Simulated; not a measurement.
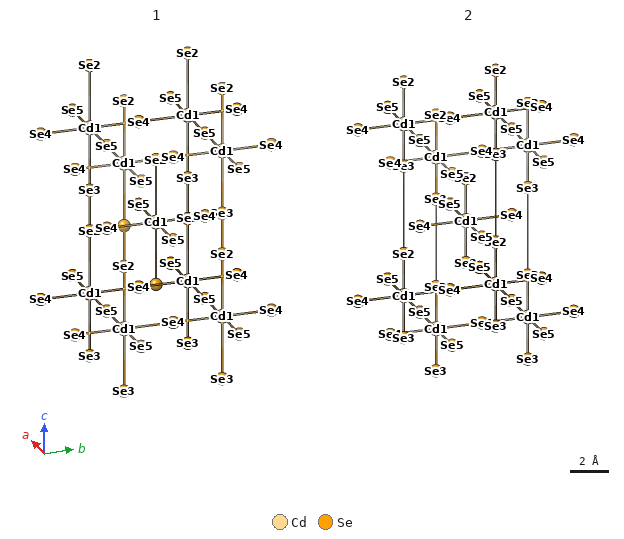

Two geometries of a crystal of CdSe₄ (a generated structure, set up in I4/mmm) (coarse preliminary run), drawn at one scale. One is the start of a relaxation, the other its converged end. A ball-and-stick model of the conventional cell (2 times the calculation's cell), seen from a free direction. Lengths and directions refer to the drawn axes.

Theory: DFT PBE, scalar-relativistic, plane waves, PAW. Set-up: plane-wave cutoff 420 eV; k-point mesh 6 × 6 × 6; occupations gaussian; smearing width 0.1 eV; no spin polarisation; cell and atoms relaxed; force threshold 0.04 eV/Å; at most 70 steps.

> Which one is relaxed?

Structure 1 is the relaxed one. The largest moves relative to the cell, 1.24 Å, are those of Se2 and Se3. Se3 goes along −c. Cd stays in place. The drawn cell changes as follows: a = b 5.139 → 5.493 Å (+6.9 %), c 9.717 → 9.369 Å (−3.6 %); the volume changes by +10.2 %. Some distances before and after: Se2–Se3 4.956 → 2.304 Å, Cd1–Se2 2.381 → 3.532 Å, Se2–Se4 3.570 → 2.979 Å, Cd1–Se4 2.570 → 2.747 Å. New bonds form: Se2–Se3 (4.96 → 2.30 Å). The space group stays I4/mmm (No. 139). The energy falls by 598 meV per atom in 15 accepted moves (17 points after the start). Largest force component: 2.4 eV/Å at the start, 0.022 eV/Å at the end. The pressure goes from 5.39 to −0.05 GPa. The line search rejected the trial step at point 12 of the run. At 1 point the geometry stayed and the basis and grid were re-selected for the new cell (energy shift of 0.2 meV per atom at most each time).

Cost: the PBE cell relaxation behind this (5 atoms in its input) needed 8.3 min (wall time) on one thread of Intel Xeon at 2.5 GHz (Skylake/Cascade Lake), with a peak memory of 0.55 GiB. Command: `dft run input.yaml --threads 1 --pin off --max-ram 2560MiB --backend cpu --events-out ev --progress --plain --runs-dir out`. The host was shared, and the program was a development build.
